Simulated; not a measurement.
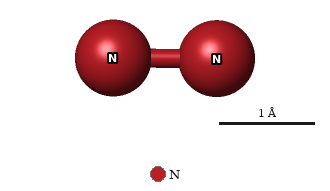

*The input geometry (ball-and-stick view, seen on its broad side).*

Bond lengths as drawn: N–N 1.09 Å.

# Geometry relaxation, with input and output: N2

The run: geometry relaxation of N2, SMILES N#N. Method and program: PBE0/def2-SVP, RKS.

The geometry comes from this level: PBE0-D4/def2-TZVP.

Input file:
```yaml
crystal:
  periodic: [false, false, false]
  atoms:
    - {symbol: N, position_ang: [0.465500, -0.150300, 0.239800]}
    - {symbol: N, position_ang: [-0.465500, 0.150300, -0.239800]}
basis:
  gaussian:
    orbitals: def2-SVP
magnetization:
  spin_polarized: false
hamiltonian:
  xc: {name: PBE0}
relax: {}
```

Run as:
```bash
dft run job.yaml --threads 1 --pin off --max-ram 3480MiB --events-out events.jsonl --progress --plain --runs-dir runs
```

What the program printed:
```
The last accepted step is kept in runs//last_step.txt (removed where the run ends without a failure and the disk answers)
Functional definition: PBE0
  name "PBE0"
  parameter a = 0.25
  parameter kappa = 0.804
  parameter beta = 0.06672455060314922
  exchange = (1 - a)*pbe_x(kappa = kappa, mu = beta*pi^2/3) + a*exact_x
  correlation = pbe_c(beta = beta)
317 factors; integrals over basis functions are off by at most 8.6e-5 eV
mean field evaluation 1: about -2974.0874 eV, gradient 1.5e1 eV
mean field evaluation 2: about -2974.4380 eV, gradient 8.6e0 eV
mean field evaluation 4: about -2974.6111 eV, gradient 4.5e-2 eV
mean field evaluation 8: about -2974.6108 eV, gradient 4.9e-4 eV
mean field -2974.61075640 eV, -109.3149290342 hartree, gradient 1.7e-5 eV, S^2 0.000000; 0 other end points of the search recorded, 0 dependent functions left out
the calculation of the forces begins
reference -2974.61076326 eV, -109.3149292864 hartree; 7, 7 occupied and 21, 21 virtual orbitals, 317 factors
relax step   1: F+E_penalty+E_count = -2974.61075640 eV  Δ(F+E_penalty+E_count) = +0.000e0 eV  max|allowed force component| = 1.187e0 eV/Å  Δτ_max = 0.0000 Å  (21 SCF iters, accepted)
these checks for a lower state are left out or cut short: starts, cluster_reference, orbital_swaps, neighbouring_geometries, increment
317 factors; integrals over basis functions are off by at most 8.6e-5 eV
mean field evaluation 16: about -2974.6160 eV, gradient 3.1e-5 eV
mean field -2974.61600921 eV, -109.3151220712 hartree, gradient 2.8e-5 eV, S^2 0.000000; 0 other end points of the search recorded, 0 dependent functions left out
the calculation of the forces begins
reference -2974.61601608 eV, -109.3151223238 hartree; 7, 7 occupied and 21, 21 virtual orbitals, 317 factors
relax step   2: F+E_penalty+E_count = -2974.61600921 eV  Δ(F+E_penalty+E_count) = -5.253e-3 eV  max|allowed force component| = 3.039e-1 eV/Å  Δτ_max = 0.0052 Å  (21 SCF iters, accepted)
these checks for a lower state are left out or cut short: starts, cluster_reference, orbital_swaps, neighbouring_geometries, increment
317 factors; integrals over basis functions are off by at most 8.6e-5 eV
mean field -2974.61639688 eV, -109.3151363181 hartree, gradient 4.5e-6 eV, S^2 0.000000; 0 other end points of the search recorded, 0 dependent functions left out
the calculation of the forces begins
reference -2974.61640376 eV, -109.3151365707 hartree; 7, 7 occupied and 21, 21 virtual orbitals, 317 factors
relax step   3: F+E_penalty+E_count = -2974.61639688 eV  Δ(F+E_penalty+E_count) = -3.877e-4 eV  max|allowed force component| = 5.335e-3 eV/Å  Δτ_max = 0.0011 Å  (19 SCF iters, accepted)
317 factors; integrals over basis functions are off by at most 8.6e-5 eV
mean field evaluation 32: about -2974.6164 eV, gradient 1.7e-3 eV
```

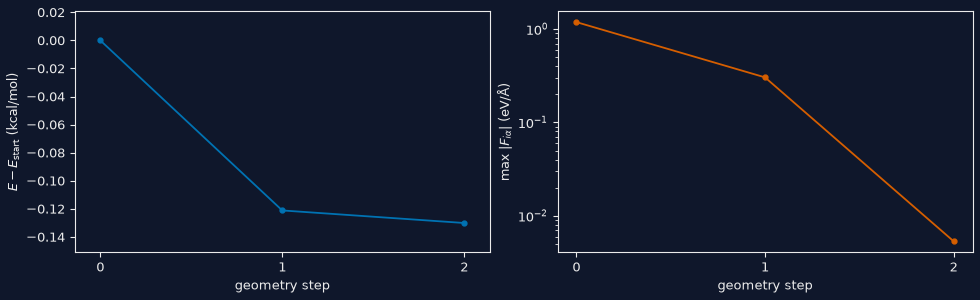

*Progress of the relaxation, step by step (the first geometry is step 0 here and step 1 in the log).*

After 2 geometry steps the energy has fallen by 0.13 kcal/mol. Largest force component: 1.2 eV/Å at the start, 0.0053 eV/Å at the end. The largest moves after the best rigid fit, 0.004 Å, are those of N1 and N2. Distances before and after: N1–N2 1.090 → 1.098 Å. (Atoms are counted from 1 in the order of the input.)

```
mean field -2974.61639688 eV, -109.3151363181 hartree, gradient 4.5e-6 eV, S^2 0.000000; 1 other end points of the search recorded, 0 dependent functions left out
the calculation of the forces begins
reference -2974.61640376 eV, -109.3151365707 hartree; 7, 7 occupied and 21, 21 virtual orbitals, 317 factors
Total energy: -2974.61640376 eV, -109.3151365707 hartree
Atom 0 at     0.469018    -0.151436     0.241612 Å, force    -0.005335     0.001723    -0.002748 eV/Å
Atom 1 at    -0.469018     0.151436    -0.241612 Å, force     0.005335    -0.001723     0.002748 eV/Å
Dipole moment:     0.000000    -0.000000     0.000000 e Å
```

Trajectory as extended XYZ (Å, eV, eV/Å), 3 frames, from step=1 to step=3:
```
2
Properties=species:S:1:pos:R:3:forces:R:3 step=1 energy=-2974.61076
N     0.4655   -0.1503    0.2398    1.1873  -0.3834   0.6117
N    -0.4655    0.1503   -0.2398   -1.1873   0.3834  -0.6117
2
Properties=species:S:1:pos:R:3:forces:R:3 step=2 energy=-2974.61601
N     0.4699   -0.1517    0.2421   -0.3039   0.0981  -0.1565
N    -0.4699    0.1517   -0.2421    0.3039  -0.0981   0.1565
2
Properties=species:S:1:pos:R:3:forces:R:3 step=3 energy=-2974.61640
N     0.4690   -0.1514    0.2416   -0.0053   0.0017  -0.0027
N    -0.4690    0.1514   -0.2416    0.0053  -0.0017   0.0027
```

Results in brief:

```tsv
quantity	value
outcome	converged
total energy	−109.315137 hartree
basis functions	28
largest force	0.006 eV/Å
SCF solution under orbital rotations	stable
dipole moment	0.00 D
hardware	1 thread of AMD EPYC (Zen 4), 24 GiB of memory available, shared host
wall time	0.7 s
peak memory	0.096 GiB
```
